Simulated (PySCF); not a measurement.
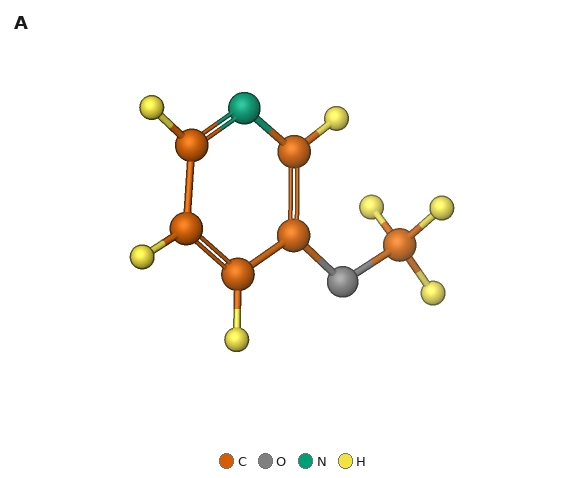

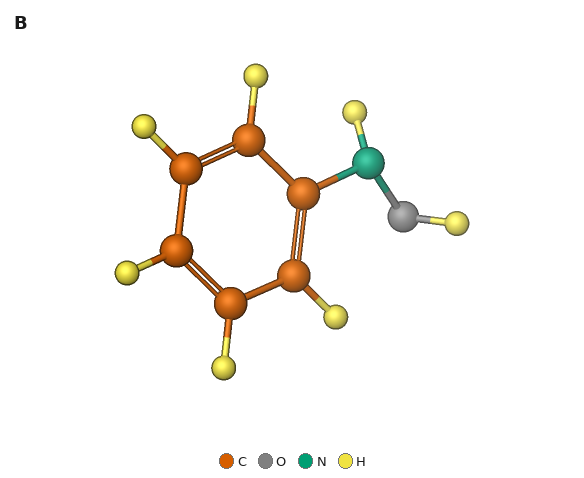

2 stationary structures of one formula. Geometries: PBE0-D3(BJ)/def2-SVP. Electronic energies: PBE0-D3(BJ)/def2-SVP (PySCF 2.14.0), without zero-point energy. No frequency run is at hand to confirm each as a minimum. Each is one conformer, not always the lowest.

> Are they conformers, stereoisomers or constitutional isomers?

They are constitutional isomers of C6H7NO: A `COc1cccnc1`, B `ONc1ccccc1`.

> Rank them by energy, lowest first.

A is lowest; B lies 0.944 eV above it.

Of two timed runs behind this (PBE0-D3(BJ)/def2-SVP geometry optimisation; inputs of 15 atoms), the shorter took 53 s of wall time and the longer 65 s, on one thread (processor not recorded).
